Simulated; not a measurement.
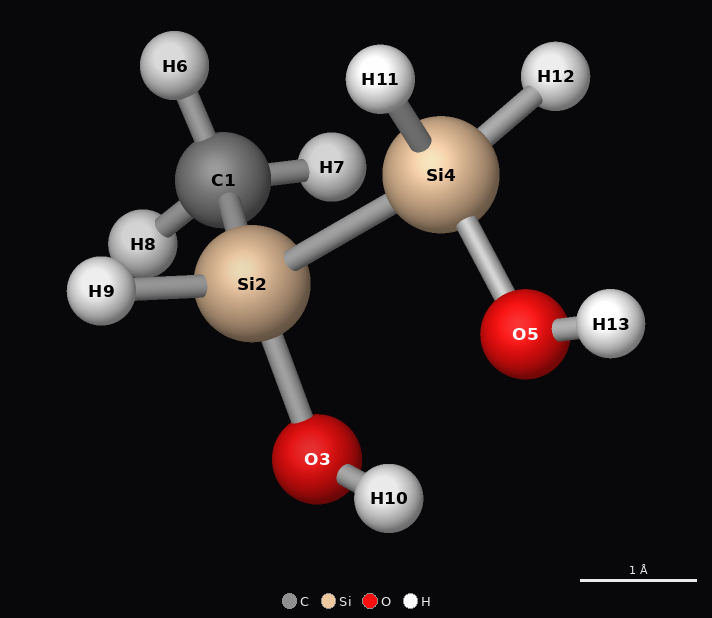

The atoms are numbered. The computed structure is the end point of a PBE0-D4/def2-TZVP optimisation. No frequency run is at hand to confirm it as a minimum.

How are the neighbours of atom 1 arranged?

C1 has 4 neighbours (Si2 at 1.86, H6 at 1.09, H7 at 1.09, H8 at 1.09 Å); the arrangement is tetrahedral.

What is the geometry at Si4?

Si4 has 4 neighbours (Si2 at 2.35, O5 at 1.67, H11 at 1.49, H12 at 1.49 Å); the arrangement is tetrahedral.

Describe the coordination of atom 3.

O3 has 2 neighbours (Si2 at 1.66, H10 at 0.96 Å); the arrangement is bent.

What is the geometry at O5?

O5 has 2 neighbours (Si4 at 1.67, H13 at 0.96 Å); the arrangement is bent.

What is the dihedral angle C1–Si2–Si4–O5?

140° in size, that is anticlinal.

The PBE0-D4/def2-TZVP relaxation behind this (13 atoms in its input) took 26 s (wall time) on one NVIDIA H100 GPU, with 2 threads of AMD EPYC 7R13. The host and GPU were shared with other jobs. The program was a development build.
